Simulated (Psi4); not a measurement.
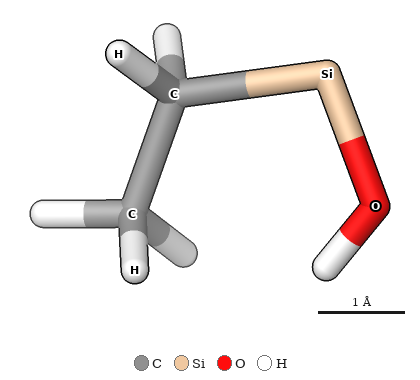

*The input geometry (stick view, seen at a tilt).*

C₂H₆OSi: single-point calculation

The run: single-point calculation of C₂H₆OSi. Method and program: CCSD(T)/def2-TZVPP, RHF (Psi4 1.11).

The geometry was optimised with PBE0/def2-TZVP.

Input file (job.in)
```
memory 4400 mb

molecule mol {
  0 1
  C      0.329718     1.007803    -0.383236
  C     -0.457820     0.170163     0.613348
  Si     0.102256    -1.620918     0.991802
  O      1.432501    -1.784637     0.022165
  H      0.345763     0.545616    -1.375673
  H     -0.092254     2.007764    -0.511298
  H      1.368088     1.144856    -0.064171
  H     -0.510934     0.670636     1.591819
  H     -1.511589     0.084385     0.308041
  H      1.696914    -1.038371    -0.526524
  units angstrom
  symmetry c1
}

set reference rhf
set scf_type df
set num_frozen_docc 8
set cc_type df

e = energy('ccsd(t)/def2-TZVPP')
```

Launched with:
```bash
psi4 job.in job.out -n 2
```

The program's output
```
Psi4 1.11 release

    For method 'CCSD(T)', SCF Algorithm Type (re)set to DISK_DF.

   => Loading Basis Set <=

    Name: DEF2-TZVPP
    Role: ORBITAL
    Keyword: BASIS

         ---------------------------------------------------------
                                   SCF
                              RHF Reference
                        2 Threads,   4196 MiB Core
         ---------------------------------------------------------

  ==> Geometry <==

    Molecular point group: c1
    Full point group: C1

    Geometry (in Angstrom), charge = 0, multiplicity = 1:

       Center              X                  Y                   Z               Mass
    ------------   -----------------  -----------------  -----------------  -----------------
         C           -0.015362546035     1.768639804118    -0.792336379398    12.000000000000
         C           -0.802900546035     0.930999804118     0.204247620602    12.000000000000
         SI          -0.242824546035    -0.860081195882     0.582701620602    27.976926534650
         O            1.087420453965    -1.023800195882    -0.386935379398    15.994914619570
         H            0.000682453965     1.306452804118    -1.784773379398     1.007825032230
         H           -0.437334546035     2.768600804118    -0.920398379398     1.007825032230
         H            1.023007453965     1.905692804118    -0.473271379398     1.007825032230
         H           -0.856014546035     1.431472804118     1.182718620602     1.007825032230
         H           -1.856669546035     0.845221804118    -0.101059379398     1.007825032230
         H            1.351833453965    -0.277534195882    -0.935624379398     1.007825032230

  Running in c1 symmetry.

  Rotational constants: A =      0.34126  B =      0.14387  C =      0.10509 [cm^-1]
  Rotational constants: A =  10230.69766  B =   4312.99285  C =   3150.56647 [MHz]
  Nuclear repulsion =  158.075886481200882

  Charge       = 0
  Multiplicity = 1
  Electrons    = 40
  Nalpha       = 20
  Nbeta        = 20

  ==> Algorithm <==

  SCF Algorithm Type is DISK_DF.
  DIIS enabled.
  MOM disabled.
  Fractional occupation disabled.
  Guess Type is SAD.
  Energy threshold   = 1.00e-08
  Density threshold  = 1.00e-08
  Integral threshold = 1.00e-12

  ==> Primary Basis <==

  Basis Set: DEF2-TZVPP
    Blend: DEF2-TZVPP
    Number of shells: 83
    Number of basis functions: 219
    Number of Cartesian functions: 246
    Spherical Harmonics?: true
    Max angular momentum: 3

   => Loading Basis Set <=

    Name: (DEF2-TZVPP AUX)
    Role: JKFIT
    Keyword: DF_BASIS_SCF

  ==> Integral Setup <==

  ==> DiskDFJK: Density-Fitted J/K Matrices <==

    J tasked:                  Yes
    K tasked:                  Yes
    wK tasked:                  No
    Integrals threads:           2
    Memory [MiB]:             3147
    Algorithm:                Core
    Integral Cache:           SAVE
    Schwarz Cutoff:          1E-12
    Fitting Condition:       1E-10

   => Auxiliary Basis Set <=

  Basis Set: (DEF2-TZVPP AUX)
    Blend: DEF2-UNIVERSAL-JKFIT
    Number of shells: 149
    Number of basis functions: 463
    Number of Cartesian functions: 546
    Spherical Harmonics?: true
    Max angular momentum: 4

  Minimum eigenvalue in the overlap matrix is 3.1865823126E-04.
  Reciprocal condition number of the overlap matrix is 3.6398399416E-05.
    Using symmetric orthogonalization.

  ==> Pre-Iterations <==

  SCF Guess: Superposition of Atomic Densities via on-the-fly atomic UHF (no occupation information).

   -------------------------
    Irrep   Nso     Nmo
   -------------------------
     A        219     219
   -------------------------
    Total     219     219
   -------------------------

  ==> Iterations <==

                           Total Energy        Delta E     RMS |[F,P]|

   @DF-RHF iter SAD:  -442.19128779959152   -4.42191e+02   0.00000e+00
   @DF-RHF iter   1:  -442.91945275724163   -7.28165e-01   2.78705e-03 DIIS/ADIIS
   @DF-RHF iter   2:  -443.05207516582635   -1.32622e-01   1.60415e-03 DIIS/ADIIS
   @DF-RHF iter   3:  -443.09987955368683   -4.78044e-02   2.54213e-04 DIIS/ADIIS
   @DF-RHF iter   4:  -443.10209115769828   -2.21160e-03   9.42998e-05 DIIS
   @DF-RHF iter   5:  -443.10239403687058   -3.02879e-04   2.33317e-05 DIIS
   @DF-RHF iter   6:  -443.10241674107641   -2.27042e-05   5.47496e-06 DIIS
   @DF-RHF iter   7:  -443.10241868718492   -1.94611e-06   1.13694e-06 DIIS
   @DF-RHF iter   8:  -443.10241877376097   -8.65761e-08   3.20015e-07 DIIS
   @DF-RHF iter   9:  -443.10241878037755   -6.61657e-09   1.01813e-07 DIIS
   @DF-RHF iter  10:  -443.10241878104040   -6.62851e-10   2.76383e-08 DIIS
   @DF-RHF iter  11:  -443.10241878109019   -4.97948e-11   6.43350e-09 DIIS
  Energy and wave function converged.

  ==> Post-Iterations <==

    Orbital Energies [Eh]
    ---------------------

    Doubly Occupied:

       1A    -68.786405     2A    -20.563486     3A    -11.230497
       4A    -11.210386     5A     -6.131806     6A     -4.234920
       7A     -4.234697     8A     -4.233101     9A     -1.342870
      10A     -1.029193    11A     -0.856253    12A     -0.730222
      13A     -0.629720    14A     -0.613205    15A     -0.551455
      16A     -0.537703    17A     -0.524228    18A     -0.500610
      19A     -0.464054    20A     -0.317277

    Virtual:

      21A      0.060753    22A      0.115461    23A      0.135403
      24A      0.185107    25A      0.188975    26A      0.196456
      27A      0.217189    28A      0.221109    29A      0.225997
      30A      0.288391    31A      0.322108    32A      0.331089
      33A      0.332682    34A      0.343491    35A      0.358511
      36A      0.374334    37A      0.391211    38A      0.449948
      39A      0.458569    40A      0.459897    41A      0.478388
      42A      0.512367    43A      0.528390    44A      0.568203
      45A      0.584300    46A      0.597041    47A      0.624104
      48A      0.630444    49A      0.655310    50A      0.670638
      51A      0.675425    52A      0.713044    53A      0.752803
      54A      0.766236    55A      0.789046    56A      0.806960
      57A      0.809473    58A      0.904406    59A      0.920475
      60A      0.942737    61A      0.956331    62A      0.966441
      63A      1.076934    64A      1.079469    65A      1.108114
      66A      1.123052    67A      1.126278    68A      1.140733
      69A      1.151931    70A      1.179927    71A      1.188666
      72A      1.245212    73A      1.251321    74A      1.255155
      75A      1.282428    76A      1.306806    77A      1.336431
      78A      1.346239    79A      1.357707    80A      1.394391
      81A      1.425776    82A      1.451774    83A      1.468203
      84A      1.480472    85A      1.530950    86A      1.552156
      87A      1.563452    88A      1.611662    89A      1.623341
      90A      1.629321    91A      1.652617    92A      1.685910
      93A      1.686538    94A      1.698001    95A      1.739245
      96A      1.762359    97A      1.796940    98A      1.813653
      99A      1.813866   100A      1.852790   101A      1.940532
     102A      2.001864   103A      2.120938   104A      2.181677
     105A      2.218029   106A      2.268448   107A      2.345000
     108A      2.373631   109A      2.423958   110A      2.440670
     111A      2.486258   112A      2.588043   113A      2.811316
     114A      2.834937   115A      2.836574   116A      2.847629
     117A      2.876253   118A      2.922416   119A      2.974801
     120A      3.067018   121A      3.069688   122A      3.094302
     123A      3.164441   124A      3.189007   125A      3.198076
     126A      3.232988   127A      3.247853   128A      3.316528
     129A      3.322800   130A      3.384025   131A      3.421434
     132A      3.429644   133A      3.452506   134A      3.499166
     135A      3.523904   136A      3.530398   137A      3.554493
     138A      3.611962   139A      3.639667   140A      3.655776
     141A      3.746968   142A      3.774973   143A      3.788780
     144A      3.837512   145A      3.848277   146A      3.851541
     147A      3.875484   148A      3.942866   149A      3.957219
     150A      3.964221   151A      4.037330   152A      4.082252
     153A      4.132919   154A      4.168535   155A      4.203840
     156A      4.225934   157A      4.253701   158A      4.303041
     159A      4.303448   160A      4.337625   161A      4.373314
     162A      4.387312   163A      4.406387   164A      4.434512
     165A      4.439520   166A      4.485193   167A      4.499888
     168A      4.576532   169A      4.589510   170A      4.636751
     171A      4.644995   172A      4.715583   173A      4.770571
     174A      4.814167   175A      4.866367   176A      4.902268
     177A      4.946388   178A      4.971252   179A      4.978514
     180A      5.001814   181A      5.114745   182A      5.159249
     183A      5.197001   184A      5.258944   185A      5.260585
     186A      5.298767   187A      5.336700   188A      5.517022
     189A      5.539772   190A      5.576158   191A      5.662246
     192A      5.666554   193A      5.689981   194A      5.701822
     195A      5.704987   196A      5.769381   197A      5.787528
     198A      5.835414   199A      5.861485   200A      5.912918
     201A      5.938946   202A      6.043188   203A      6.053285
     204A      6.083396   205A      6.668489   206A      6.934899
     207A      6.991556   208A      7.040872   209A      7.055815
     210A      7.089131   211A      7.144455   212A      7.219484
     213A      7.596540   214A      7.719250   215A      7.917191
     216A     11.806073   217A     24.257332   218A     24.726027
     219A     45.237462

    Final Occupation by Irrep:
              A
    DOCC [    20 ]
    NA   [    20 ]
    NB   [    20 ]

  @DF-RHF Final Energy:  -443.10241878109019

   => Energetics <=

    Nuclear Repulsion Energy =            158.0758864812008824
    One-Electron Energy =                -924.9124372912862100
    Two-Electron Energy =                 323.7341320289951341
    Total Energy =                       -443.1024187810901935

Computation Completed

Properties will be evaluated at   0.000000,   0.000000,   0.000000 [a0]

Properties computed using the SCF density matrix

 Multipole Moments:

 ------------------------------------------------------------------------------------
     Multipole            Electronic (a.u.)      Nuclear  (a.u.)        Total (a.u.)
 ------------------------------------------------------------------------------------

 L = 1.  Multiply by 2.5417464519 to convert [e a0] to [Debye]
 Dipole X            :          0.6386537           -0.7261345           -0.0874808
 Dipole Y            :         -6.4941225            7.4572489            0.9631264
 Dipole Z            :          2.4609042           -2.8319458           -0.3710415
 Magnitude           :                                                    1.0358268

 ------------------------------------------------------------------------------------

	total time  =          2 seconds =       0.03 minutes
  Constructing Basis Sets for FNOCC...

   => Loading Basis Set <=

    Name: (DEF2-TZVPP AUX)
    Role: JKFIT
    Keyword: DF_BASIS_SCF

   => Loading Basis Set <=

    Name: (DEF2-TZVPP AUX)
    Role: RIFIT
    Keyword: DF_BASIS_CC

        *******************************************************
        *                                                     *
        *                       DF-CCSD                       *
        *                 Density-fitted CCSD                 *
        *                                                     *
        *                                                     *
        *******************************************************

  ==> 3-index integrals <==

 => Primary Basis Set <=

  Basis Set: DEF2-TZVPP
    Blend: DEF2-TZVPP
    Number of shells: 83
    Number of basis functions: 219
    Number of Cartesian functions: 246
    Spherical Harmonics?: true
    Max angular momentum: 3

 => Auxiliary Basis Set <=

  Basis Set: (DEF2-TZVPP AUX)
    Blend: DEF2-TZVPP-RI
    Number of shells: 159
    Number of basis functions: 531
    Number of Cartesian functions: 652
    Spherical Harmonics?: true
    Max angular momentum: 4

  DFTensor Memory: Qso construction needs 0.382 GiB; user supplied 3.893 GiB.
    Number of auxiliary functions:         531

  ==> Memory <==

        Total memory available:              4.098 [GiB]
        CCSD memory requirements:            0.488 [GiB]
            3-index integrals:               0.167 [GiB]
            CCSD intermediates:              0.322 [GiB]
        (T) algorithm:                       0.088 [GiB] (low-memory)

  ==> Input parameters <==

        Freeze core orbitals?                 yes
        Use frozen natural orbitals?           no
        r_convergence:                  1.000e-07
        e_convergence:                  1.000e-06
        Number of DIIS vectors:                 8
        Number of frozen core orbitals:         8
        Number of active occupied orbitals:    12
        Number of active virtual orbitals:    199
        Number of frozen virtual orbitals:      0

  Begin singles and doubles coupled cluster iterations

   Iter  DIIS          Energy       d(Energy)          |d(T)|     time
      0   0 1   -0.6988299892   -0.6988299892    0.4106813245        1
      1   1 1   -0.7165087026   -0.0176787134    0.0815479789        9
      2   2 1   -0.7340031553   -0.0174944527    0.0302979626       10
      3   3 1   -0.7387360080   -0.0047328527    0.0145358717        9
      4   4 1   -0.7382808258    0.0004551822    0.0039802851        9
      5   5 1   -0.7383109596   -0.0000301338    0.0017169917        9
      6   6 1   -0.7383245238   -0.0000135642    0.0005296674       10
      7   7 1   -0.7383081006    0.0000164232    0.0002083370        9
      8   8 1   -0.7383085864   -0.0000004858    0.0000749442       10
      9   8 2   -0.7383114746   -0.0000028883    0.0000271906        9
     10   8 3   -0.7383100434    0.0000014313    0.0000116865        9
     11   8 4   -0.7383105098   -0.0000004664    0.0000043320        9
     12   8 5   -0.7383103982    0.0000001116    0.0000015492       10
     13   8 6   -0.7383103894    0.0000000088    0.0000005509        9
     14   8 7   -0.7383104016   -0.0000000122    0.0000002015       10
     15   8 8   -0.7383104036   -0.0000000020    0.0000000788        9

  CCSD iterations converged!

        T1 diagnostic:                        0.013221790550
        D1 diagnostic:                        0.040706537428

        OS MP2 correlation energy:           -0.539049251786
        SS MP2 correlation energy:           -0.159780737392
        MP2 correlation energy:              -0.698829989178
      * MP2 total energy:                  -443.801248770268

        OS CCSD correlation energy:          -0.591958541606
        SS CCSD correlation energy:          -0.146351862042
        CCSD correlation energy:             -0.738310403647
      * CCSD total energy:                 -443.840729184738

  Total time for CCSD iterations:     407.34 s (user)
                                        9.65 s (system)
                                         142 s (total)

  Time per iteration:                  27.16 s (user)
                                        0.64 s (system)
                                        9.47 s (total)

	total time  =        144 seconds =       2.40 minutes

        *******************************************************
        *                                                     *
        *                      CCSD(T)                        *
        *                                                     *
        *******************************************************

        Using low-memory algorithm.

        num_threads:                      2
        available memory:        4196.17 mb
        memory requirements:       89.79 mb

        Number of abc combinations: 1333300

        Computing (T) correction...

        % complete  total time
              10.0         8 s
              20.0        17 s
              30.0        26 s
              40.0        34 s
              50.0        43 s
              60.0        52 s
              70.0        61 s
              80.0        70 s
              90.0        80 s

        (T) energy                            -0.028945599980

        CCSD(T) correlation energy            -0.767256003627
      * CCSD(T) total energy                -443.869674784717

	total time  =         88 seconds =       1.47 minutes

	total time  =         88 seconds =       1.47 minutes

    Psi4 run time: 0:03:55.39
```

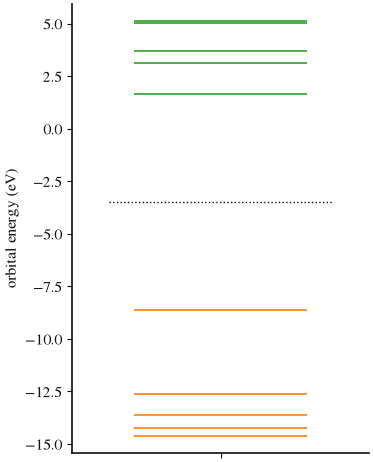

*Orbital energies near the frontier (SCF reference); the dotted line parts filled from empty levels, and levels within 0.02 eV of each other stand side by side.*

Highest filled −8.63 eV, lowest empty 1.65 eV, 10.28 eV apart.

Summary

| quantity | value |
| --- | --- |
| outcome | converged |
| total energy | −443.869675 hartree |
| SCF energy | −443.102419 hartree |
| MP2 energy | −443.801249 hartree |
| CCSD energy | −443.840729 hartree |
| correlation energy | −0.767256 hartree |
| (T) correction | −0.028946 hartree |
| basis functions | 219 |
| T1 diagnostic | 0.013 |
| HOMO of the SCF reference | −8.63 eV |
| LUMO of the SCF reference | 1.65 eV |
| hardware | 2 threads of Intel Xeon (Granite Rapids), 64 GiB of memory available, shared host |
| wall time | 3.9 min (CPU time 13 min) |
| peak memory | 0.69 GiB |
